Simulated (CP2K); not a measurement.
# PM6 run of CH3BFO (SMILES CB([O])F)

Aim: the vertical doublet–quartet gap of CH3BFO at PM6, from 2 runs. 

The calculation is run with CP2K 2026.2.

3 further runs of the same task are left out: 3 set aside as unsound or not needed.

## 1. The system as given

CH3BFO: 7 atoms, total charge 0, spin state doublet. As SMILES, `CB([O])F`. The shape is that of a PBE0-D4/def2-TZVP optimisation.

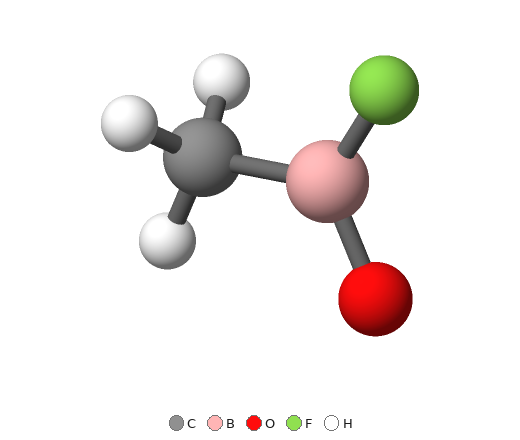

The structure, seen from a chosen angle (carbon grey, boron pink, oxygen red, fluorine green, hydrogen white).

## 2. Energy and gradient at PM6

File molecule.pdb:

```
HETATM    1 C    MOL A   1      -0.131   0.670  -0.105  1.00  0.00           C
HETATM    2 B    MOL A   1       0.185  -0.853   0.123  1.00  0.00           B
HETATM    3 O    MOL A   1       0.718  -1.194   1.301  1.00  0.00           O
HETATM    4 F    MOL A   1      -0.060  -1.775  -0.803  1.00  0.00           F
HETATM    5 H    MOL A   1       0.119   1.306   0.743  1.00  0.00           H
HETATM    6 H    MOL A   1       0.429   1.009  -0.981  1.00  0.00           H
HETATM    7 H    MOL A   1      -1.198   0.770  -0.323  1.00  0.00           H
END
```

File molecule.inp:

```
&GLOBAL
    PROJECT molecule
    RUN_TYPE ENERGY_FORCE
    PRINT_LEVEL MEDIUM
&END GLOBAL

&FORCE_EVAL
    METHOD QS
    &DFT
        CHARGE 0
        MULTIPLICITY 2
        UKS T
        &QS
            METHOD PM6
            EPS_DEFAULT 1.0E-10
            &SE
                &COULOMB
                    CUTOFF [angstrom] 50
                    RC_RANGE [angstrom] 0
                &END COULOMB
                &EXCHANGE
                    CUTOFF [angstrom] 50
                    RC_RANGE [angstrom] 0
                &END EXCHANGE
            &END SE
        &END QS
        &POISSON
            PERIODIC NONE
            POISSON_SOLVER ANALYTIC
        &END POISSON
        # SCF settings
        &SCF
            SCF_GUESS ATOMIC
            EPS_SCF 1.0E-07
            MAX_SCF 150
            &DIAGONALIZATION
                ALGORITHM STANDARD
            &END DIAGONALIZATION
            &MIXING
                METHOD DIRECT_P_MIXING
                ALPHA 0.4
            &END MIXING
        &END SCF
        # extra output
        &PRINT
            &MOMENTS
                PERIODIC F
                REFERENCE COM
                MAX_MOMENT 1
            &END MOMENTS
            &MO ON
                ENERGIES T
                OCCUPATION_NUMBERS T
                NDIGITS 6
                &EACH
                    QS_SCF 0
                &END EACH
                ADD_LAST NUMERIC
            &END MO
            &HIRSHFELD OFF
            &END HIRSHFELD
        &END PRINT
    &END DFT
    # structure
    &SUBSYS
        # vacuum box
        &CELL
            ABC [angstrom] 11.9 13.1 12.3
            PERIODIC NONE
        &END CELL
        &TOPOLOGY
            COORD_FILE_NAME molecule.pdb
            COORD_FILE_FORMAT PDB
            CONN_FILE_FORMAT OFF
            &CENTER_COORDINATES
            &END CENTER_COORDINATES
        &END TOPOLOGY
    &END SUBSYS
    &PRINT
        &FORCES ON
        &END FORCES
    &END PRINT
&END FORCE_EVAL
```

Started as:

```bash
$ OMP_NUM_THREADS=1 cp2k.psmp molecule.inp > molecule.out
```

The log of the run:

```text
CP2K| version string:                                       CP2K version 2026.2
 CP2K| Input file name                                              molecule.inp

 GLOBAL| Basis set file name                                           BASIS_SET
 GLOBAL| Potential file name                                           POTENTIAL
 GLOBAL| Coordinate file name                                       molecule.pdb
 GLOBAL| Method name                                                        CP2K
 GLOBAL| Project name                                                   molecule
 GLOBAL| Run type                                                   ENERGY_FORCE
 GLOBAL| FFT library                                                       FFTW3
 GLOBAL| Diagonalization library                                       ScaLAPACK
 GLOBAL| Global print level                                               MEDIUM
 GLOBAL| Total number of message passing processes                             1
 GLOBAL| Number of threads for this process                                    1
 GLOBAL| CPU model name                                 Intel(R) Xeon(R) 6975P-C

 CELL| Volume [angstrom^3]:                                          1917.447000
 CELL| Vector a [angstrom]:      11.900     0.000     0.000   |a| =    11.900000
 CELL| Vector b [angstrom]:       0.000    13.100     0.000   |b| =    13.100000
 CELL| Vector c [angstrom]:       0.000     0.000    12.300   |c| =    12.300000
 CELL| Angle (b,c), alpha [degree]:                                    90.000000
 CELL| Angle (a,c), beta  [degree]:                                    90.000000
 CELL| Angle (a,b), gamma [degree]:                                    90.000000
 CELL| Numerically orthorhombic:                                             YES
 CELL| Periodicity                                                          NONE

                                   2008 - 2015

 SEMIEMPIRICAL|                             Coulomb Integral cutoff/taper values
 SEMIEMPIRICAL| Cutoff [a.u.]                                             94.486
 SEMIEMPIRICAL| Taper  [a.u.]                                             94.486
 SEMIEMPIRICAL| Range  [a.u.]                                              0.000

 SEMIEMPIRICAL|                            Exchange Integral cutoff/taper values
 SEMIEMPIRICAL| Cutoff [a.u.]                                             94.486
 SEMIEMPIRICAL| Taper  [a.u.]                                             94.486
 SEMIEMPIRICAL| Range  [a.u.]                                              0.000

 ATOMIC KIND INFORMATION

  1. Atomic kind: C                                     Number of atoms:       1

     Orbital Basis Set                                             Carbon_STO-6G

       Number of orbital shell sets:                                           2
       Number of orbital shells:                                               2
       Number of primitive Cartesian functions:                               12
       Number of Cartesian basis functions:                                    4
       Number of spherical basis functions:                                    4
       Norm type:                                                              2

     AE Potential information for                                         Carbon
       Gaussian exponent of the core charge distribution:               3.373250
       Electronic configuration (s p d ...):                       2   2   0   0

  2. Atomic kind: B                                     Number of atoms:       1

     Orbital Basis Set                                              Boron_STO-6G

       Number of orbital shell sets:                                           2
       Number of orbital shells:                                               2
       Number of primitive Cartesian functions:                               12
       Number of Cartesian basis functions:                                    4
       Number of spherical basis functions:                                    4
       Norm type:                                                              2

     AE Potential information for                                          Boron
       Gaussian exponent of the core charge distribution:               2.974420
       Electronic configuration (s p d ...):                       2   1   0   0

  3. Atomic kind: O                                     Number of atoms:       1

     Orbital Basis Set                                             Oxygen_STO-6G

       Number of orbital shell sets:                                           2
       Number of orbital shells:                                               2
       Number of primitive Cartesian functions:                               12
       Number of Cartesian basis functions:                                    4
       Number of spherical basis functions:                                    4
       Norm type:                                                              2

     AE Potential information for                                         Oxygen
       Gaussian exponent of the core charge distribution:               3.753049
       Electronic configuration (s p d ...):                       2   4   0   0

  4. Atomic kind: F                                     Number of atoms:       1

     Orbital Basis Set                                           Fluorine_STO-6G

[... 101 lines left out ...]
  Step     Update method      Time    Convergence         Total energy    Change
[... 27 lines left out ...]
  *** SCF run converged in    29 steps ***

  Core-core repulsion energy [eV]:                           1260.62765179775533
  Core Hamiltonian energy [eV]:                             -1624.58208545209686
  Two-electron integral energy [eV]:                        -1236.70012382209120
  Electronic energy [eV]:                                   -2242.93214736314258

  Total energy [eV]:                                         -982.30449556538736

  Atomic reference energy [eV]:                               977.23887914955935
  Heat of formation [kcal/mol]:                              -116.81589891055650

 MO| ALPHA EIGENVALUES AND OCCUPATION NUMBERS
 MO|
 MO|  Index      Eigenvalue [a.u.]        Eigenvalue [eV]             Occupation
 MO|      1              -1.517294             -41.287669               1.000000
 MO|      2              -1.176559             -32.015796               1.000000
 MO|      3              -0.935209             -25.448336               1.000000
[... 8 lines of this table left out ...]
 MO|     12              -0.447657             -12.181363               1.000000
 MO| Sum:                                                              12.000000
 MO| E(Fermi):           -0.447657 a.u.        -12.181363 eV

 MO| BETA EIGENVALUES AND OCCUPATION NUMBERS
 MO|
 MO|  Index      Eigenvalue [a.u.]        Eigenvalue [eV]             Occupation
 MO|      1              -1.513958             -41.196897               1.000000
 MO|      2              -1.030541             -28.042452               1.000000
 MO|      3              -0.929682             -25.297925               1.000000
[... 7 lines of this table left out ...]
 MO|     11              -0.435122             -11.840279               1.000000
 MO| Sum:                                                              11.000000
 MO| E(Fermi):           -0.435122 a.u.        -11.840279 eV

 POPULATION ANALYSIS

 # Atom  Element  Kind  Atomic population (alpha,beta)   Net charge  Spin moment
      1     C        1           2.355059     2.210472    -0.565531     0.144587
      2     B        2           1.192620     1.364959     0.442421    -0.172340
      3     O        3           3.586182     2.583591    -0.169773     1.002591
      4     F        4           3.637417     3.600776    -0.238192     0.036641
      5     H        5           0.410928     0.416468     0.172604    -0.005539
      6     H        5           0.408892     0.411891     0.179217    -0.002999
      7     H        5           0.408902     0.411843     0.179254    -0.002941
 # Total charge and spin        12.000000    11.000000    -0.000000

 SE_DIPOLE| Dipole type                                             non-periodic
 SE_DIPOLE| Moment [a.u.]           0.14087251      -0.70859323       0.09217167
 SE_DIPOLE| Moment [Debye]          0.35806217      -1.80106418       0.23427699
 SE_DIPOLE| Derivative [a.u.]       0.00000000       0.00000000       0.00000000

 ENERGY| Total FORCE_EVAL ( QS ) energy [hartree]            -36.099027551982203

 FORCES| Atomic forces [hartree/bohr]
 FORCES|   Atom     x               y               z               |f|
 FORCES|      1 -1.74096897E-03  8.12480033E-03 -1.38610383E-03   8.42405111E-03
 FORCES|      2  5.86800627E-04 -1.01267119E-03  1.08341422E-03   1.59487438E-03
 FORCES|      3  2.61583349E-04 -3.82501808E-04  5.08780362E-04   6.88179438E-04
[... 4 lines of this table left out ...]
 FORCES| Sum     2.01227923E-16 -5.13478149E-16 -4.57966998E-16
 FORCES| Total atomic force                                       7.16858603E-16

 MEMORY| Estimated peak process memory [MiB]                                 187

 -------------------------------------------------------------------------------
 ----                             MULTIGRID INFO                            ----
 -------------------------------------------------------------------------------
 total grid count     :          2970              cutoff [a.u.]            1.00

 -------------------------------------------------------------------------------
 -                                                                             -
 -                                T I M I N G                                  -
 -                                                                             -
 -------------------------------------------------------------------------------
 SUBROUTINE                       CALLS  ASD         SELF TIME        TOTAL TIME
                                MAXIMUM       AVERAGE  MAXIMUM  AVERAGE  MAXIMUM
 CP2K                                 1  1.0    0.005    0.005    0.102    0.102
 qs_forces                            1  2.0    0.000    0.000    0.088    0.088
 qs_energies                          1  3.0    0.000    0.000    0.086    0.086
 scf_env_do_scf                       1  4.0    0.000    0.000    0.084    0.084
 scf_env_do_scf_inner_loop           29  5.0    0.002    0.002    0.084    0.084
 qs_scf_new_mos                      29  6.0    0.001    0.001    0.062    0.062
 calculate_dm_sparse                 58  7.0    0.000    0.000    0.032    0.032
 cp_dbcsr_plus_fm_fm_t               58  8.0    0.001    0.001    0.032    0.032
 dbcsr_multiply_generic              58  9.0    0.002    0.002    0.025    0.025
 rebuild_ks_matrix                   30  6.9    0.000    0.000    0.017    0.017
 build_se_fock_matrix                30  7.9    0.001    0.001    0.017    0.017
 qs_ks_update_qs_env                 29  6.0    0.000    0.000    0.016    0.016
 build_fock_matrix_coulomb           30  8.9    0.003    0.003    0.013    0.013
 eigensolver_simple                  58  7.0    0.002    0.002    0.011    0.011
 make_m2s                           116 10.0    0.001    0.001    0.011    0.011
 -------------------------------------------------------------------------------

 -------------------------------------------------------------------------------
```

Run time: 1.1 s. Hardware: 1 thread of Intel Xeon 6975P-C (Granite Rapids), shared host; peak memory 0.19 GiB.

(Continued in part 2 of 2.)
